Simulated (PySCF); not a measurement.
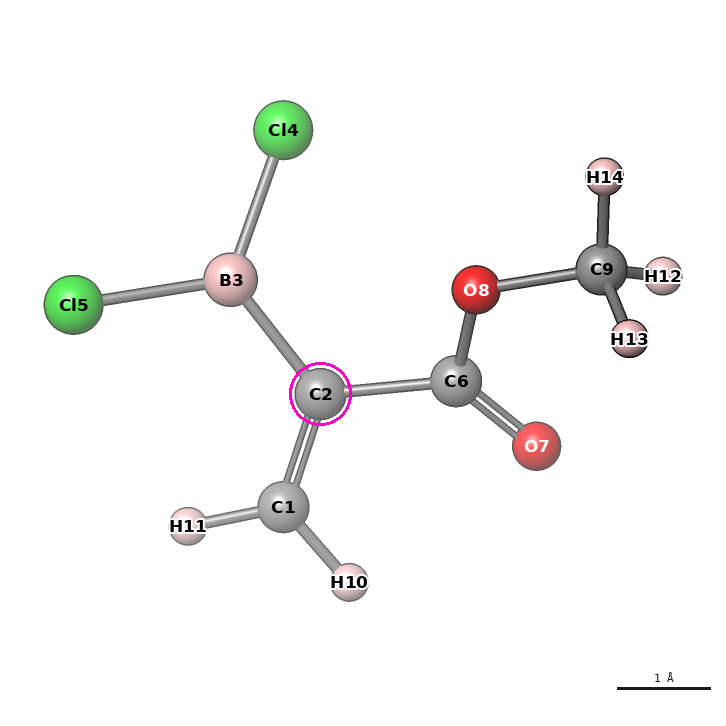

Orthographic view. Atoms fade into the background with distance from the viewer. The geometry was computed by an optimisation with GFN2-xTB. No frequency run is at hand to confirm it as a minimum.

### Which atoms are bonded to the circled atom?

The circled atom is C2; it is bonded to C1, B3, C6.

### What is the shortest path along bonds from the circled atom to H13?

C2–C6–O8–C9–H13, 4 bonds; through space the two are 4.10 Å apart.

### Of C9 and H12, which is nearer the viewer?

C9; the bond to H12 points away from the viewer, so it looks shorter than its 1.09 Å.

Time and hardware: the TDDFT CAM-B3LYP/def2-SVPD run behind this (14 atoms in its input) took 54 s of wall time on one thread of Intel Xeon 6975P-C, with a peak memory of 1.1 GiB. The host was shared, so the time is rough.
